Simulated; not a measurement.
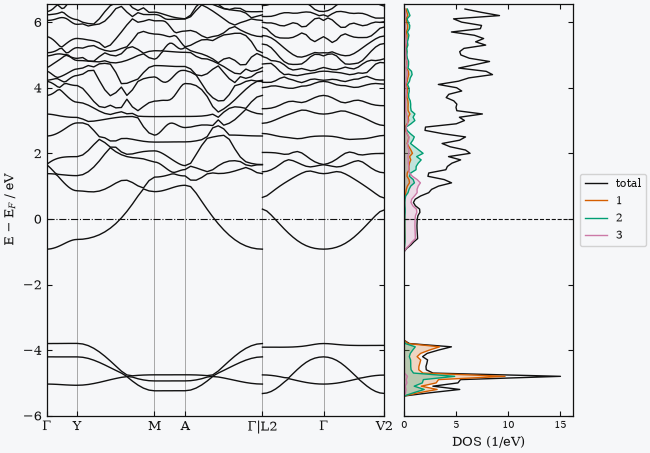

Band structure and density of states. Energies are counted from the Fermi level. The partial curves are projected on Löwdin-orthogonalised atomic shells; they sum to less than the total at higher energies, where shells without a projector contribute.

Calculation on Rb2AlH4, space group Cm, 7 atoms in the cell.

Computed with an electronic-structure code: DFT PBE, scalar-relativistic, plane waves, PAW, no spin polarisation, 8×8×10 k mesh, 420 eV cutoff, Gaussian smearing of 0.1 eV.

Assign each number in the legend. The candidates: Al, H, Rb.

Answer. 1 is H; 2 is Al; 3 is Rb.

Metal, semiconductor or insulator?

Answer. A metal: 1 band crosses the Fermi level along this path.

The structure is an invented one, so it need not be a known or stable phase.

Time and hardware: the PBE single point behind this (7 atoms in its input) took 90 s on 4 threads of Arm Neoverse V2, with a peak memory of 1.5 GiB. The host was shared, and the program was a development build.
